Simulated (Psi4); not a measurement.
# Run report: AlClOF, energy and gradient calculation

AlClOF, multiplicity 2, computed with HF/3-21G, UHF (Psi4 1.11).

The geometry comes from this level: PBE0-D4/def2-TZVP.

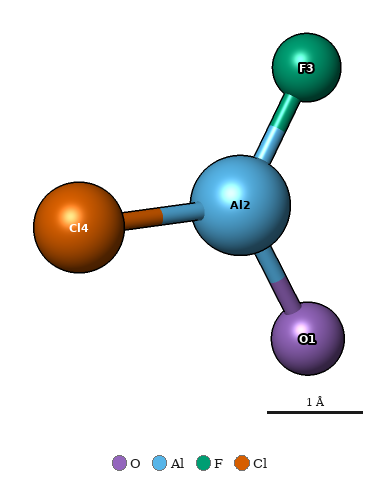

*The structure as given in the input (ball-and-stick view, seen at a tilt; atoms are numbered from 1 in the order of the input). Sticks mark near contacts.*

Bond lengths as drawn: Al–Cl 2.06 Å, Al–F 1.63 Å and Al–O 1.72 Å.

**Input file (run_ase.py)**
```python
import numpy as np
from ase.calculators.psi4 import Psi4
from ase import Atoms

mol = Atoms(['O', 'Al', 'F', 'Cl'], positions=[
    [0.993300, 0.591700, 1.294800],
    [0.061900, -0.095200, 0.016700],
    [0.278100, -1.671200, -0.348900],
    [-1.277700, 1.114400, -0.982900],
])
calc = Psi4(atoms=mol, method='scf', basis='3-21G', memory='1600MB', num_threads=1, charge=0, multiplicity=2, label='psi4-calc', reference='uhf')
calc.psi4.set_options({'puream': True, 'e_convergence': 1e-09, 'd_convergence': 1e-08, 'scf_type': 'pk', 'maxiter': 200})
mol.calc = calc

forces = mol.get_forces()
print(f'energy: {mol.get_potential_energy():.6f} eV')
print('forces / eV A^-1')
print(np.round(forces, 5))
```

Hardware: 1 thread of Intel Xeon (Sapphire Rapids), 16 GiB of memory available, shared host.

Command:
```bash
python run_ase.py
```

**Log**
```
gradient() will perform analytic gradient computation.

   => Loading Basis Set <=

    Name: 3-21G
    Role: ORBITAL
    Keyword: BASIS

         ---------------------------------------------------------
                                   SCF
                              UHF Reference
                        1 Threads,   1525 MiB Core
         ---------------------------------------------------------

  ==> Geometry <==

    Molecular point group: c1
    Full point group: C1

    Geometry (in Angstrom), charge = 0, multiplicity = 2:

       Center              X                  Y                   Z               Mass
    ------------   -----------------  -----------------  -----------------  -----------------
         O            1.218568266009     0.446103068316     1.499440623178    15.994914619570
         AL           0.287168266009    -0.240796931684     0.221340623178    26.981538530000
         F            0.503368266009    -1.816796931684    -0.144259376822    18.998403162730
         CL          -1.052431733991     0.968803068316    -0.778259376822    34.968852682000

  Running in c1 symmetry.

  Rotational constants: A =      0.23347  B =      0.10775  C =      0.07372 [cm^-1]
  Rotational constants: A =   6999.17390  B =   3230.22767  C =   2210.19041 [MHz]
  Nuclear repulsion =  186.705653566765818

  Charge       = 0
  Multiplicity = 2
  Electrons    = 47
  Nalpha       = 24
  Nbeta        = 23

  ==> Algorithm <==

  SCF Algorithm Type is PK.
  DIIS enabled.
  MOM disabled.
  Fractional occupation disabled.
  Guess Type is SAD.
  Energy threshold   = 1.00e-09
  Density threshold  = 1.00e-08
  Integral threshold = 1.00e-12

  ==> Primary Basis <==

  Basis Set: 3-21G
    Blend: 3-21G
    Number of shells: 24
    Number of basis functions: 44
    Number of Cartesian functions: 44
    Spherical Harmonics?: true
    Max angular momentum: 1

  ==> Integral Setup <==

  Using in-core PK algorithm.
   Calculation information:
      Number of atoms:                   4
      Number of AO shells:              24
      Number of primitives:             48
      Number of atomic orbitals:        44
      Number of basis functions:        44

      Integral cutoff                 1.00e-12
      Number of threads:                 1

  Performing in-core PK
  Using 981090 doubles for integral storage.
  We computed 34989 shell quartets total.
  Whereas there are 45150 unique shell quartets.

  ==> DiskJK: Disk-Based J/K Matrices <==

    J tasked:                  Yes
    K tasked:                  Yes
    wK tasked:                  No
    Memory [MiB]:             1144
    Schwarz Cutoff:          1E-12

  Minimum eigenvalue in the overlap matrix is 5.0020681809E-02.
  Reciprocal condition number of the overlap matrix is 1.6099433321E-02.
    Using symmetric orthogonalization.

  ==> Pre-Iterations <==

  SCF Guess: Superposition of Atomic Densities via on-the-fly atomic UHF (no occupation information).

   -------------------------
    Irrep   Nso     Nmo
   -------------------------
     A         44      44
   -------------------------
    Total      44      44
   -------------------------

  ==> Iterations <==

                        Total Energy        Delta E     RMS |[F,P]|

   @UHF iter SAD:  -870.00951991115585   -8.70010e+02   0.00000e+00
   @UHF iter   1:  -871.11487130427088   -1.10535e+00   1.33412e-02 ADIIS/DIIS
   @UHF iter   2:  -871.25500955529526   -1.40138e-01   1.22282e-02 ADIIS/DIIS
   @UHF iter   3:  -871.37543574572089   -1.20426e-01   1.88007e-03 ADIIS/DIIS
   @UHF iter   4:  -871.38736401514802   -1.19283e-02   6.98707e-04 ADIIS/DIIS
   @UHF iter   5:  -871.38882952146878   -1.46551e-03   3.80659e-04 ADIIS/DIIS
   @UHF iter   6:  -871.38926106671181   -4.31545e-04   2.28620e-04 ADIIS/DIIS
   @UHF iter   7:  -871.38954073160710   -2.79665e-04   1.66179e-04 ADIIS/DIIS
   @UHF iter   8:  -871.38978520268643   -2.44471e-04   1.37047e-04 ADIIS/DIIS
   @UHF iter   9:  -871.39011463945712   -3.29437e-04   9.55826e-05 DIIS
   @UHF iter  10:  -871.39033590139729   -2.21262e-04   3.45942e-05 DIIS
   @UHF iter  11:  -871.39035576970241   -1.98683e-05   8.98748e-06 DIIS
   @UHF iter  12:  -871.39035640439420   -6.34692e-07   2.74286e-06 DIIS
   @UHF iter  13:  -871.39035644228397   -3.78898e-08   8.19572e-07 DIIS
   @UHF iter  14:  -871.39035644493174   -2.64777e-09   2.71130e-07 DIIS
   @UHF iter  15:  -871.39035644514593   -2.14186e-10   9.00274e-08 DIIS
   @UHF iter  16:  -871.39035644517014   -2.42153e-11   3.96354e-08 DIIS
   @UHF iter  17:  -871.39035644517503   -4.88853e-12   1.51878e-08 DIIS
   @UHF iter  18:  -871.39035644517571   -6.82121e-13   4.97886e-09 DIIS
  Energy and wave function converged.

  ==> Post-Iterations <==

   @Spin Contamination Metric:   4.071696421E-03
   @S^2 Expected:                7.500000000E-01
   @S^2 Observed:                7.540716964E-01
   @S   Expected:                5.000000000E-01
   @S   Observed:                5.000000000E-01

    Orbital Energies [Eh]
    ---------------------

    Alpha Occupied:

       1A   -104.122822     2A    -58.179607     3A    -26.144664
       4A    -20.521687     5A    -10.518572     6A     -7.981741
       7A     -7.977996     8A     -7.977931     9A     -4.986586
      10A     -3.292988    11A     -3.291215    12A     -3.290539
      13A     -1.557590    14A     -1.351688    15A     -1.123891
      16A     -0.685654    17A     -0.653123    18A     -0.636443
      19A     -0.632005    20A     -0.597555    21A     -0.558267
      22A     -0.541264    23A     -0.500021    24A     -0.497270

    Alpha Virtual:

      25A      0.065469    26A      0.076169    27A      0.184343
      28A      0.193158    29A      0.307633    30A      0.322158
      31A      0.471318    32A      0.481650    33A      0.773084
      34A      0.808658    35A      0.833550    36A      0.926571
      37A      1.751722    38A      1.759018    39A      1.912824
      40A      2.256194    41A      2.303558    42A      2.434032
      43A      2.901290    44A      3.698193

    Beta Occupied:

       1A   -104.122735     2A    -58.180036     3A    -26.144577
       4A    -20.486747     5A    -10.518485     6A     -7.981512
       7A     -7.977986     8A     -7.977701     9A     -4.987386
      10A     -3.293220    11A     -3.291882    12A     -3.291367
      13A     -1.557209    14A     -1.190997    15A     -1.122158
      16A     -0.681913    17A     -0.637239    18A     -0.636437
      19A     -0.576455    20A     -0.521837    21A     -0.514359
      22A     -0.494787    23A     -0.490932

    Beta Virtual:

      24A      0.056370    25A      0.075278    26A      0.078482
      27A      0.194653    28A      0.253781    29A      0.305721
      30A      0.326664    31A      0.480441    32A      0.497971
      33A      0.776017    34A      0.808737    35A      0.834364
      36A      0.929761    37A      1.789084    38A      1.930384
      39A      1.944587    40A      2.256252    41A      2.309037
      42A      2.435163    43A      2.955819    44A      3.699161

    Final Occupation by Irrep:
              A
    DOCC [    23 ]
    SOCC [     1 ]
    NA   [    24 ]
    NB   [    23 ]

  @UHF Final Energy:  -871.39035644517571

   => Energetics <=

    Nuclear Repulsion Energy =            186.7056535667658181
    One-Electron Energy =               -1581.8929435940171970
    Two-Electron Energy =                 523.7969335820757806
    Total Energy =                       -871.3903564451757120

  UHF NO Occupations:
  HONO-2 :   22  A 1.9991222
  HONO-1 :   23  A 1.9990016
  HONO-0 :   24  A 1.0000000
  LUNO+0 :   25  A 0.0009984
  LUNO+1 :   26  A 0.0008778
  LUNO+2 :   27  A 0.0001209
  LUNO+3 :   28  A 0.0000387

Computation Completed

Properties will be evaluated at   0.000000,   0.000000,   0.000000 [a0]

Properties computed using the SCF density matrix

 Multipole Moments:

 ------------------------------------------------------------------------------------
     Multipole            Electronic (a.u.)      Nuclear  (a.u.)        Total (a.u.)
 ------------------------------------------------------------------------------------

 L = 1.  Multiply by 2.5417464519 to convert [e a0] to [Debye]
 Dipole X            :         -0.1329696            0.2281060            0.0951364
 Dipole Y            :         -1.2300043            1.0524720           -0.1775322
 Dipole Z            :         -0.6144608            0.6504613            0.0360005
 Magnitude           :                                                    0.2046086

 ------------------------------------------------------------------------------------

	total time  =          1 seconds =       0.02 minutes

         ------------------------------------------------------------
                                   SCF GRAD
         ------------------------------------------------------------

  ==> Geometry <==

    Molecular point group: c1
    Full point group: C1

    Geometry (in Angstrom), charge = 0, multiplicity = 2:

       Center              X                  Y                   Z               Mass
    ------------   -----------------  -----------------  -----------------  -----------------
         O            1.218568266009     0.446103068316     1.499440623178    15.994914619570
         AL           0.287168266009    -0.240796931684     0.221340623178    26.981538530000
         F            0.503368266009    -1.816796931684    -0.144259376822    18.998403162730
         CL          -1.052431733991     0.968803068316    -0.778259376822    34.968852682000

  Nuclear repulsion =  186.705653566765818

  ==> Basis Set <==

  Basis Set: 3-21G
    Blend: 3-21G
    Number of shells: 24
    Number of basis functions: 44
    Number of Cartesian functions: 44
    Spherical Harmonics?: true
    Max angular momentum: 1

  ==> DirectJKGrad: Integral-Direct SCF Gradients <==

    Gradient:                    1
    J tasked:                  Yes
    K tasked:                  Yes
    wK tasked:                  No
    Integrals threads:           1
    Schwarz Cutoff:          1E-12

  -Total Gradient:
     Atom            X                  Y                   Z
    ------   -----------------  -----------------  -----------------
       1       -0.009218204813    -0.004219979753    -0.011665367605
       2       -0.013965238287     0.021844198820    -0.006897292171
       3       -0.001200490785     0.003455379954     0.000009387530
       4        0.024383933884    -0.021079599026     0.018553272249

	total time  =          0 seconds =       0.00 minutes
```

**Standard output**
```
energy: -23711.739367 eV
forces / eV A^-1
[[ 4.74020e-01  2.17000e-01  5.99860e-01]
 [ 7.18120e-01 -1.12327e+00  3.54670e-01]
 [ 6.17300e-02 -1.77680e-01 -4.80000e-04]
 [-1.25387e+00  1.08396e+00 -9.54050e-01]]
```

**Summary**

| quantity | value |
| --- | --- |
| outcome | converged |
| total energy | −871.390356 hartree |
| basis functions | 44 |
| largest force | 1.912 eV/Å |
| ⟨S²⟩ | 0.754 |
| dipole moment | 0.52 D |
| wall time | 3.3 s |
| peak memory | 0.2 GiB |
